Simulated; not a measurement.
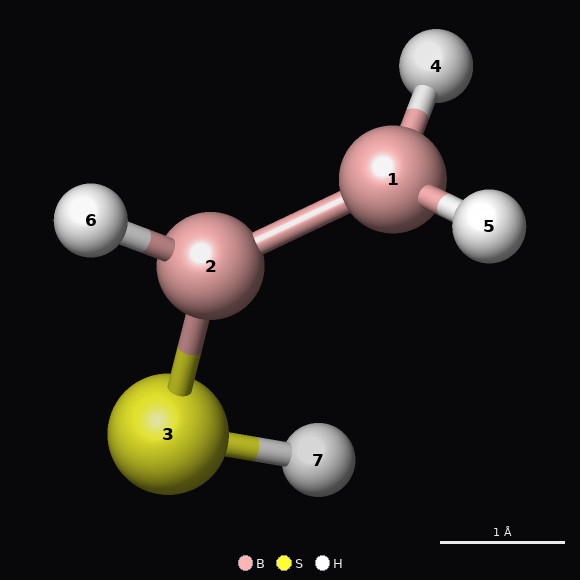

The view is orthographic, and the bar gives the scale. Computed geometry: PBE0-D4/def2-TZVP optimisation. No frequency run is at hand to confirm it as a minimum.

Write Cartesian coordinates in Å in the frame of the picture: x to the right, y up, z towards the viewer, origin at the mean of the atomic positions.

```xyz
7
B2H4S
B    0.75   0.69   0.38
B   -0.73  -0.01   0.20
S   -1.08  -1.38  -0.88
H    1.10   1.61  -0.30
H    1.53   0.31   1.21
H   -1.71   0.36   0.80
H    0.14  -1.59  -1.41
```

The PBE0-D4/def2-TZVP relaxation behind this (7 atoms in its input) took 19 s of wall time on 2 threads of Arm Neoverse V1. The host was shared with other jobs. The program was a development build.
